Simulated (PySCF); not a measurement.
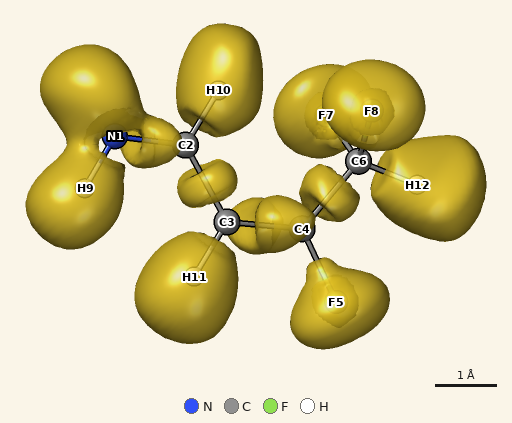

The picture shows: C$_{4}$H$_{4}$F$_{3}$N (SMILES [H]/N=C\C=C(\F)C(F)F). Isosurface of the electron localisation function at 0.75 (yellow), seen at a tilt. Only the valence region is drawn (cores and ρ < 0.01 e/Å³ removed).

Geometry: GFN2-xTB.

Theory: PBE0/pcSseg-1, SCF density, gas phase, non-relativistic (PySCF).

```tsv
atom	x (Å)	y (Å)	z (Å)
N	2.5896	-0.6936	0.0640
C	1.3420	-0.5501	0.1029
C	0.6007	0.6480	-0.2881
C	-0.7240	0.7599	-0.2310
F	-1.3335	1.8989	-0.6100
C	-1.7095	-0.2853	0.2310
F	-1.6128	-1.4124	-0.5146
F	-1.4632	-0.6596	1.5096
H	3.1141	0.1132	-0.2745
H	0.7682	-1.3971	0.4608
H	1.1746	1.4938	-0.6464
H	-2.7451	0.0836	0.1704
```

### What do the ELF domains correspond to?

At this value the surface marks out three regions between bonded C–C atoms (shared pairs), three regions around hydrogen nuclei, three regions on F in which the atom's valence shell and bonds are merged and one joined region spread over several atoms (H, N), in which their bonds and any lone pairs are merged.

Values along some short contacts:
C–N (1.26 Å): the ELF peaks at about 0.90 between the atoms (a multiple bond). C–C (1.33 Å): the ELF peaks at about 0.95 between the atoms; a multiple bond.

The PBE0/pcSseg-1 NMR shielding run behind this (12 atoms in its input) took 21 s on one thread of Arm Neoverse V1, with a peak memory of 0.72 GiB. The host was shared, so the time is rough.
